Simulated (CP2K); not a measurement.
**A workflow on BSiNH4O (SMILES NB1O[SiH2]1)**

Aim: a geometry optimisation (PM3), then a structure relaxation, then a band of images between two shapes (PM3) of BSiNH4O. 

The calculation is run with CP2K 2026.2.

3 further runs of the same task are left out: 1 that didn't finish, 2 set aside as unsound or not needed.

### 1 The structure to begin with

The species is BSiNH4O (8 atoms), meant as a singlet with charge 0. As SMILES, `NB1O[SiH2]1`. Geometry: relaxed at GFN2-xTB. The run starts from this shape.

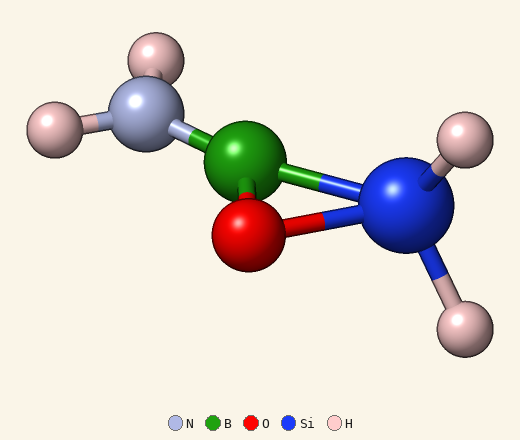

The structure, seen from a chosen angle (nitrogen light blue, boron green, oxygen red, silicon blue, hydrogen pink).

### 2 A geometry optimisation at PM3 (run 1)

File molecule.inp:

```
&GLOBAL
   PROJECT_NAME molecule
   RUN_TYPE GEO_OPT
   PRINT_LEVEL LOW
&END GLOBAL
&FORCE_EVAL
   METHOD QS
   &DFT
      &QS
         METHOD PM3
         EPS_DEFAULT 1.0E-10
         &SE
            &COULOMB
               CUTOFF [angstrom] 50
               RC_RANGE [angstrom] 0
            &END COULOMB
            &EXCHANGE
               CUTOFF [angstrom] 50
               RC_RANGE [angstrom] 0
            &END EXCHANGE
         &END SE
      &END QS
      &POISSON
         PERIODIC NONE
         POISSON_SOLVER ANALYTIC
      &END POISSON
      &SCF
         SCF_GUESS ATOMIC
         EPS_SCF 1.0E-07
         MAX_SCF 100
         ADDED_MOS 2
         &DIAGONALIZATION
            ALGORITHM STANDARD
         &END DIAGONALIZATION
         &MIXING
            METHOD DIRECT_P_MIXING
            ALPHA 0.4
         &END MIXING
      &END SCF
      &PRINT
         &MOMENTS
            PERIODIC F
            REFERENCE COM
            MAX_MOMENT 1
         &END MOMENTS
         &MULLIKEN OFF
         &END MULLIKEN
         &HIRSHFELD OFF
         &END HIRSHFELD
      &END PRINT
   &END DFT
   &SUBSYS
      &CELL
         ABC 14.7 16.9 14.4
         PERIODIC NONE
      &END CELL
      &COORD
         N      6.421730    10.068920     6.871125
         B      6.888160     8.830940     7.267565
         O      7.492860     8.399610     8.412895
         Si     7.353270     7.016710     7.353875
         H      5.987630    10.262670     5.987105
         H      6.493390    10.877090     7.467285
         H      8.712370     6.532350     7.124165
         H      6.558430     6.022910     8.071215
      &END COORD
   &END SUBSYS
&END FORCE_EVAL
&MOTION
   &GEO_OPT
      OPTIMIZER LBFGS
      MAX_ITER 100
      MAX_FORCE 4.5E-04
      RMS_FORCE 3.0E-04
   &END GEO_OPT
   &PRINT
      &TRAJECTORY
         &EACH
            GEO_OPT 1
         &END EACH
      &END TRAJECTORY
      &FORCES ON
         &EACH
            GEO_OPT 1
         &END EACH
      &END FORCES
      &RESTART OFF
      &END RESTART
      &RESTART_HISTORY OFF
      &END RESTART_HISTORY
   &END PRINT
&END MOTION
```

Command:

```sh
OMP_NUM_THREADS=1 cp2k.psmp -i molecule.inp > molecule.out 2>&1
```

Output:

```text
CP2K| version string:                                       CP2K version 2026.2
 CP2K| Input file name                                              molecule.inp

 GLOBAL| Basis set file name                                           BASIS_SET
 GLOBAL| Potential file name                                           POTENTIAL
 GLOBAL| Coordinate file name                                      __STD_INPUT__
 GLOBAL| Method name                                                        CP2K
 GLOBAL| Project name                                                   molecule
 GLOBAL| Run type                                                        GEO_OPT
 GLOBAL| FFT library                                                       FFTW3
 GLOBAL| Diagonalization library                                       ScaLAPACK
 GLOBAL| Global print level                                                  LOW
 GLOBAL| Total number of message passing processes                             1
 GLOBAL| Number of threads for this process                                    1
 GLOBAL| CPU model name                                                  UNKNOWN

 GENERATE|  Preliminary Number of Bonds generated:                             0
 GENERATE|  Achieved consistency in connectivity generation.

                                   2008 - 2015

 SEMIEMPIRICAL|                             Coulomb Integral cutoff/taper values
 SEMIEMPIRICAL| Cutoff [a.u.]                                             94.486
 SEMIEMPIRICAL| Taper  [a.u.]                                             94.486
 SEMIEMPIRICAL| Range  [a.u.]                                              0.000

 SEMIEMPIRICAL|                            Exchange Integral cutoff/taper values
 SEMIEMPIRICAL| Cutoff [a.u.]                                             94.486
 SEMIEMPIRICAL| Taper  [a.u.]                                             94.486
 SEMIEMPIRICAL| Range  [a.u.]                                              0.000

 TOTAL NUMBERS AND MAXIMUM NUMBERS

  Total number of            - Atomic kinds:                                   5
                             - Atoms:                                          8
                             - Shell sets:                                    12
                             - Shells:                                        12
                             - Primitive Cartesian functions:                 72
                             - Cartesian basis functions:                     20
                             - Spherical basis functions:                     20

  Maximum angular momentum of the orbital basis functions:                     1

 SCF PARAMETERS         Density guess:                                    ATOMIC
                        --------------------------------------------------------
                        max_scf:                                             100
                        max_scf_history:                                       0
                        max_diis:                                              4
                        --------------------------------------------------------
                        eps_scf:                                        1.00E-07
                        eps_scf_history:                                0.00E+00
                        eps_diis:                                       1.00E-01
                        eps_eigval:                                     1.00E-05
                        --------------------------------------------------------
                        level_shift [a.u.]:                             0.000000
                        added MOs                                         2    0
                        --------------------------------------------------------
                        Mixing method:                           DIRECT_P_MIXING
                        --------------------------------------------------------
                        No outer SCF

 *******************************************************************************
 ***                     STARTING GEOMETRY OPTIMIZATION                      ***
 ***                                 L-BFGS                                  ***
 *******************************************************************************

 L-BFGS| RUNNING THE L-BFGS-B CODE
 L-BFGS| Machine precision = 2.220D-16

 L-BFGS| N =           24    M =            5
 L-BFGS| This problem is unconstrained.

 L-BFGS| At X0         0 variables are exactly at the bounds

 --------------------------
 OPTIMIZATION STEP:      1
 --------------------------

 Extrapolation method: initial_guess

 Number of electrons:                                                         22
 Number of occupied orbitals:                                                 11
 Number of molecular orbitals:                                                13

 Number of orbital functions:                                                 20
 Number of independent orbital functions:                                     20

 SCF WAVEFUNCTION OPTIMIZATION

[... 80 lines left out ...]
  *** SCF run converged in    22 steps ***
[... 65 lines left out ...]
 SE_DIPOLE| Dipole type                                             non-periodic
[... 29 lines left out ...]
 OPT| Convergence limit for RMS gradient                            0.0003000000
[... 76 lines left out ...]
 OPT| Convergence limit for maximum step size                       0.0030000000
[... 66 lines left out ...]
  Heat of formation [kcal/mol]:                               -73.87351563396409
[... 28 lines left out ...]
 OPT| Maximum gradient is converged                                           NO
[... 68 lines left out ...]
 OPT| Total energy [hartree]                                      -23.8676955580
[... 66 lines left out ...]
  Total energy [eV]:                                         -649.52312569945764
[... 30 lines left out ...]
 OPT| Convergence limit for maximum gradient                        0.0004500000
[... 59 lines left out ...]
 SE_DIPOLE| Derivative [a.u.]       0.00000000       0.00000000       0.00000000
[... 66 lines left out ...]
  *** SCF run converged in    17 steps ***
[... 34 lines left out ...]
 OPT| RMS step size is converged                                              NO
[... 59 lines left out ...]
 SE_DIPOLE| Moment [Debye]          0.94223286      -0.80735935       1.71198214
[... 66 lines left out ...]
 OPT| Convergence limit for maximum step size                       0.0030000000
[... 62 lines left out ...]
  Heat of formation [kcal/mol]:                               -76.23424606062466
[... 28 lines left out ...]
 OPT| Maximum gradient is converged                                           NO
[... 66 lines left out ...]
 OPT| Total energy [hartree]                                      -23.8709016987
[... 63 lines left out ...]
  Total energy [eV]:                                         -649.56557511668746
[... 30 lines left out ...]
 OPT| Convergence limit for maximum gradient                        0.0004500000
[... 58 lines left out ...]
 SE_DIPOLE| Derivative [a.u.]       0.00000000       0.00000000       0.00000000
[... 65 lines left out ...]
 OPT| Maximum step size is converged                                          NO
[... 63 lines left out ...]
 SE_DIPOLE| Dipole type                                             non-periodic
[... 29 lines left out ...]
 OPT| Convergence limit for RMS gradient                            0.0003000000
[... 68 lines left out ...]
 OPT| Convergence limit for maximum step size                       0.0030000000
[... 60 lines left out ...]
  Heat of formation [kcal/mol]:                               -76.69709223749155
[... 28 lines left out ...]
 OPT| Maximum gradient is converged                                           NO
[... 72 lines left out ...]
  Step     Update method      Time    Convergence         Total energy    Change
[... 52 lines left out ...]
 OPT| Convergence limit for RMS step size                           0.0015000000
[... 60 lines left out ...]
 SE_DIPOLE| Moment [a.u.]           0.39035133      -0.32989996       0.71194053
[... 29 lines left out ...]
 OPT| RMS gradient is converged                                               NO
[... 70 lines left out ...]
 OPT| Maximum step size is converged                                          NO
[... 62 lines left out ...]
 SE_DIPOLE| Dipole type                                             non-periodic
[... 29 lines left out ...]
 OPT| Convergence limit for RMS gradient                            0.0003000000
[... 67 lines left out ...]
 OPT| Convergence limit for maximum step size                       0.0030000000
[... 60 lines left out ...]
  Heat of formation [kcal/mol]:                               -76.74725232344120
[... 28 lines left out ...]
 OPT| Maximum gradient is converged                                           NO
[... 64 lines left out ...]
 OPT| Total energy [hartree]                                      -23.8716443048
[... 63 lines left out ...]
  Total energy [eV]:                                         -649.58050258346759
[... 30 lines left out ...]
 OPT| Convergence limit for maximum gradient                        0.0004500000
[... 55 lines left out ...]
 SE_DIPOLE| Derivative [a.u.]       0.00000000       0.00000000       0.00000000
[... 63 lines left out ...]
  *** SCF run converged in    14 steps ***
[... 6 lines left out ...]
  Total energy [eV]:                                         -649.58052524903258

  Atomic reference energy [eV]:                               646.25234775603587
  Heat of formation [kcal/mol]:                               -76.74960235115725

 SE_DIPOLE| Dipole type                                             non-periodic
 SE_DIPOLE| Moment [a.u.]           0.39017224      -0.32846437       0.71222951
 SE_DIPOLE| Moment [Debye]          0.99171882      -0.83487306       1.81030667
 SE_DIPOLE| Derivative [a.u.]       0.00000000       0.00000000       0.00000000

 ENERGY| Total FORCE_EVAL ( QS ) energy [hartree]            -23.871646097577049

 L-BFGS| At iterate   25    f= -2.38716D+01    |proj g|=  9.47975D-05

 OPT| **************************************************************************
 OPT| Step number                                                             25
 OPT| Optimization method                                                  LBFGS
 OPT| Total energy [hartree]                                      -23.8716460976
 OPT| Effective energy change [hartree]                            -0.0000004324
 OPT| Decrease in energy                                                     YES
 OPT| Used time [s]                                                        0.016
 OPT|
 OPT| Maximum step size                                             0.0006727905
 OPT| Convergence limit for maximum step size                       0.0030000000
 OPT| Maximum step size is converged                                         YES
 OPT|
 OPT| RMS step size                                                 0.0002558636
 OPT| Convergence limit for RMS step size                           0.0015000000
 OPT| RMS step size is converged                                             YES
 OPT|
 OPT| Maximum gradient                                              0.0000947975
 OPT| Convergence limit for maximum gradient                        0.0004500000
 OPT| Maximum gradient is converged                                          YES
 OPT|
 OPT| RMS gradient                                                  0.0000488533
 OPT| Convergence limit for RMS gradient                            0.0003000000
 OPT| RMS gradient is converged                                              YES
 OPT| **************************************************************************
 OPT| Estimated peak process memory after this step [MiB]                    139

 *******************************************************************************
 ***                    GEOMETRY OPTIMIZATION COMPLETED                      ***
 *******************************************************************************

 write_final_structure: Optimization converged, writing XYZ file gladly:
  molecule-FINAL-1_25.xyz

 write_final_structure: Optimization converged, writing CIF file gladly:
  molecule-FINAL-1_25.cif

 write_final_structure: Done!

                    Reevaluating energy at the minimum

 Extrapolation method: ASPC

 Number of electrons:                                                         22
 Number of occupied orbitals:                                                 11
 Number of molecular orbitals:                                                13

 Number of orbital functions:                                                 20
 Number of independent orbital functions:                                     20

 SCF WAVEFUNCTION OPTIMIZATION

  Step     Update method      Time    Convergence         Total energy    Change
  ------------------------------------------------------------------------------
     1 P_Mix/Diag. 0.40E+00    0.0     0.00060489       -23.8716444344 -2.39E+01
     2 P_Mix/Diag. 0.40E+00    0.0     0.00046105       -23.8716449188 -4.84E-07
     3 DIIS/Diag.  0.75E-04    0.0     0.00057953       -23.8716452846 -3.66E-07
     4 DIIS/Diag.  0.20E-04    0.0     0.00003707       -23.8716460934 -8.09E-07
     5 DIIS/Diag.  0.34E-04    0.0     0.00002574       -23.8716460862  7.24E-09
     6 DIIS/Diag.  0.25E-04    0.0     0.00008081       -23.8716460913 -5.12E-09
     7 DIIS/Diag.  0.47E-06    0.0     0.00000300       -23.8716460976 -6.25E-09
     8 DIIS/Diag.  0.21E-06    0.0     0.00000148       -23.8716460976 -6.15E-12
     9 DIIS/Diag.  0.96E-07    0.0     0.00000056       -23.8716460976 -1.26E-12
    10 DIIS/Diag.  0.59E-07    0.0     0.00000008       -23.8716460976 -2.59E-13

  *** SCF run converged in    10 steps ***

  Core-core repulsion energy [eV]:                           1121.37086613012116
  Core Hamiltonian energy [eV]:                             -1019.24215946977699
  Two-electron integral energy [eV]:                        -1503.41846381875371
  Electronic energy [eV]:                                   -1770.95139137915362

  Total energy [eV]:                                         -649.58052524903258

  Atomic reference energy [eV]:                               646.25234775603587
  Heat of formation [kcal/mol]:                               -76.74960235115725

 SE_DIPOLE| Dipole type                                             non-periodic
 SE_DIPOLE| Moment [a.u.]           0.39017202      -0.32846349       0.71222944
 SE_DIPOLE| Moment [Debye]          0.99171826      -0.83487082       1.81030649
 SE_DIPOLE| Derivative [a.u.]       0.00000000       0.00000000       0.00000000

 ENERGY| Total FORCE_EVAL ( QS ) energy [hartree]            -23.871646097577027

 MEMORY| Estimated peak process memory [MiB]                                 139

 -------------------------------------------------------------------------------
 -                                                                             -
 -                                T I M I N G                                  -
 -                                                                             -
 -------------------------------------------------------------------------------
 SUBROUTINE                       CALLS  ASD         SELF TIME        TOTAL TIME
                                MAXIMUM       AVERAGE  MAXIMUM  AVERAGE  MAXIMUM
 CP2K                                 1  1.0    0.002    0.002    0.613    0.613
 cp_geo_opt                           1  2.0    0.000    0.000    0.608    0.608
 geoopt_lbfgs                         1  3.0    0.001    0.001    0.608    0.608
 cp_eval_at                          31  5.0    0.003    0.003    0.599    0.599
 cp_opt_gopt_step                    25  4.0    0.003    0.003    0.595    0.595
 qs_forces                           30  6.0    0.002    0.002    0.584    0.584
 qs_energies                         31  6.9    0.001    0.001    0.562    0.562
 scf_env_do_scf                      31  7.9    0.001    0.001    0.515    0.515
 scf_env_do_scf_inner_loop          536  9.0    0.015    0.015    0.514    0.514
 qs_scf_new_mos                     536 10.0    0.003    0.003    0.360    0.360
 calculate_dm_sparse                566 11.0    0.002    0.002    0.238    0.238
 cp_dbcsr_plus_fm_fm_t              566 12.0    0.004    0.004    0.235    0.235
 dbcsr_multiply_generic             566 13.0    0.011    0.011    0.177    0.177
 rebuild_ks_matrix                  566 10.8    0.001    0.001    0.118    0.118
 build_se_fock_matrix               566 11.8    0.003    0.003    0.117    0.117
 -------------------------------------------------------------------------------

 -------------------------------------------------------------------------------
```

Wall time 0.81 s (1 thread of Arm Neoverse V2, shared host).

Step by step:

| step | energy from the first frame kept (eV) | largest force (eV/Å) |
| --- | --- | --- |
| 1 | 0.0000 | 1.0858 |
| 3 | -0.1284 | 0.7767 |
| 5 | -0.1957 | 0.3900 |
| 7 | -0.2138 | 0.2521 |
| 9 | -0.2308 | 0.2095 |
| 11 | -0.2382 | 0.1775 |
| 13 | -0.2442 | 0.2700 |
| 15 | -0.2508 | 0.1144 |
| 17 | -0.2521 | 0.0429 |
| 19 | -0.2527 | 0.0516 |
| 21 | -0.2530 | 0.0334 |
| 23 | -0.2531 | 0.0144 |
| 25 | -0.2531 | 0.0069 |
| 26 | -0.2531 | 0.0069 |

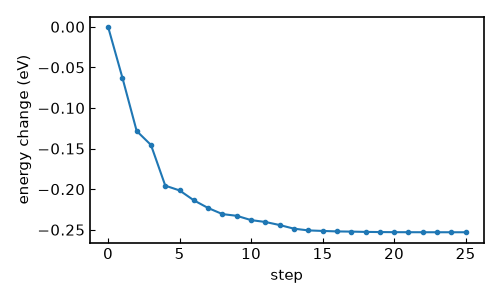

Energy along the run.

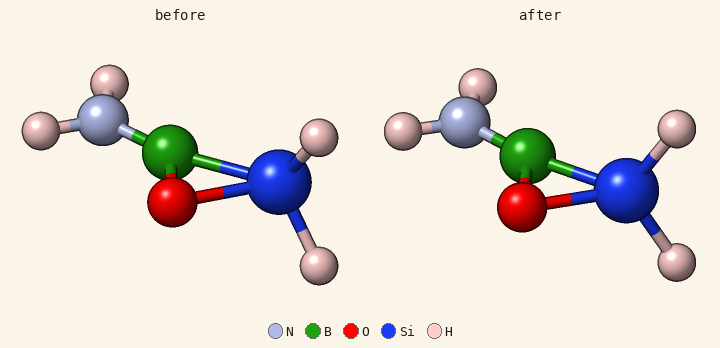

Before and after, at one scale.

After the run. Bond lengths: N1–B2 1.352 Å, B2–O3 1.416 Å, B2–Si4 1.804 Å, O3–Si4 1.682 Å, N1–H5 0.984 Å, N1–H6 0.986 Å, Si4–H7 1.485 Å, Si4–H8 1.485 Å. Some angles: N1–B2–O3 130.1°, N1–B2–Si4 168.3°, O3–B2–Si4 61.6°, B2–O3–Si4 70.6°, B2–Si4–O3 47.8°, B2–N1–H5 121.4°, B2–N1–H6 121.8°, B2–Si4–H7 119.9°, B2–Si4–H8 119.9°, O3–Si4–H7 118.8°.

(Part 1 of 3 ends here.)
